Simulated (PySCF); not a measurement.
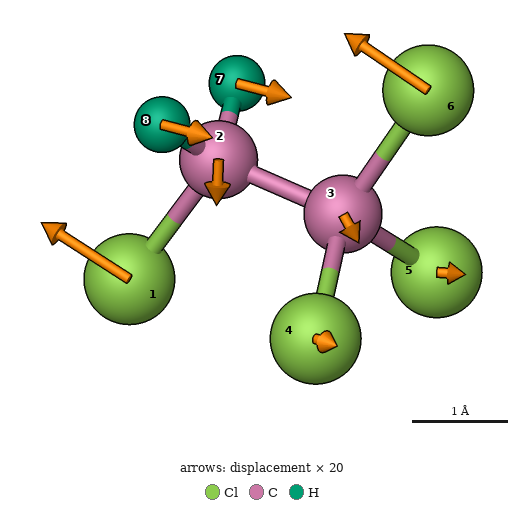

A relaxation of C₂H₂Cl₄. The starting structure is drawn; orange arrows show the displacements, 20 times their true length. The two geometries are superimposed by the best rigid fit.

Style: ball-and-stick. Shown at a tilt.

The start comes from GFN2-xTB.

These are results of PBE0-D3(BJ)/def2-SVP geometry optimisation, gas phase in PySCF 2.14.0, density-fitted response routines, not measurements. 

### What happened in the run?

Over 4 geometry steps the energy falls by 0.48 kcal/mol. The largest force component goes from 0.61 to 0.0087 eV/Å. Cl1 moves most after the best rigid fit: 0.058 Å. By element the largest moves are Cl 0.058 Å, H 0.032 Å, C 0.026 Å. Among the contacts that change: Cl1–C2 1.776 → 1.766 Å, C2–C3 1.516 → 1.524 Å, C2–H7 1.091 → 1.098 Å. Among the angles between lasting bonds that change: Cl1–C2–C3 110.2° → 113.0°.

Time and hardware: the PBE0-D3(BJ)/def2-SVP geometry optimisation behind this (8 atoms in its input) took 26 s on one thread (processor not recorded).
